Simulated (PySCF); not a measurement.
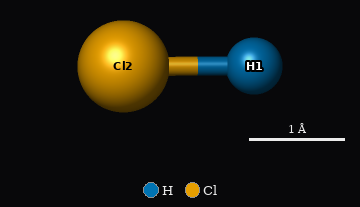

Fig. 1: The structure (ball-and-stick view, seen on its broad side; atoms are numbered from 1 in the order of the input). Bond lengths as drawn: Cl–H 1.38 Å.

Single-point calculation, with input and output: HCl

HCl, computed with RKS-based PBE, H def2-TZVP, Cl def2-TZVP; non-relativistic Hamiltonian; density fitting (PySCF 2.14.0).

## The input
```python
from pyscf import gto, scf, dft
mol = gto.M(atom='''
H      0.000000     0.000000     0.000000
Cl     0.000000     0.000000     1.376000''',
    basis={'H': 'def2-TZVP', 'Cl': 'def2-TZVP'},
    charge=0, spin=0)
mf = dft.RKS(mol, xc='PBE')
mf.grids.atom_grid = (50, 194)
aux = {'H': 'def2-universal-JKFIT', 'Cl': 'def2-universal-JKFIT'}
mf = mf.density_fit(auxbasis=aux)
mf.conv_tol = 1e-08
mf.diis_space = 10
mf.max_cycle = 60
mf.init_guess = 'minao'
mf.verbose = 4
mf.kernel()
```

The script is an equivalent of the set-up of the self-consistent field. The run itself was carried out by a driver, which started from the orbitals of the step before it where there was one and computed the further properties.

Command:
```bash
OMP_NUM_THREADS=2 python axn.py task.json out
```

## Log
```
init E= -460.549035216644
  HOMO = -0.336831957964239  LUMO = -0.0527426181655635  gap/eV = 7.73046
cycle= 1 E= -460.607234156937  delta_E= -0.0582  |g|= 0.217  |ddm|= 0.783
  HOMO = -0.242735011108203  LUMO = -0.0450745847016663  gap/eV = 5.37861
cycle= 2 E= -460.594612211513  delta_E= 0.0126  |g|= 0.319  |ddm|= 0.51
  HOMO = -0.284763749540332  LUMO = -0.0517762958886543  gap/eV = 6.33991
cycle= 3 E= -460.622670113882  delta_E= -0.0281  |g|= 0.026  |ddm|= 0.288
  HOMO = -0.288885231565654  LUMO = -0.0532644745410309  gap/eV = 6.41157
cycle= 4 E= -460.62276325597  delta_E= -9.31e-05  |g|= 0.0113  |ddm|= 0.0224
  HOMO = -0.288094262240261  LUMO = -0.0523535131192077  gap/eV = 6.41483
cycle= 5 E= -460.622796113869  delta_E= -3.29e-05  |g|= 0.00102  |ddm|= 0.00791
  HOMO = -0.28823283804975  LUMO = -0.0525116151477114  gap/eV = 6.41430
cycle= 6 E= -460.62279639187  delta_E= -2.78e-07  |g|= 8.14e-05  |ddm|= 0.000864
  HOMO = -0.288229810582044  LUMO = -0.0525001264092069  gap/eV = 6.41453
cycle= 7 E= -460.622796394543  delta_E= -2.67e-09  |g|= 4.53e-06  |ddm|= 8.96e-05
  HOMO = -0.288230307937064  LUMO = -0.0525013993998655  gap/eV = 6.41451
Extra cycle  E= -460.622796394542  delta_E= 1.59e-12  |g|= 5.5e-06  |ddm|= 8.84e-06
converged SCF energy = -460.622796394542
```

## Results in brief

| quantity | value |
| --- | --- |
| outcome | converged |
| SCF energy | −460.622796 hartree |
| hardware | 2 threads of Arm Neoverse V1, 24 GiB of memory available, shared host |
| wall time | 1 s (CPU time 1.6 s) |
| peak memory | 0.22 GiB |
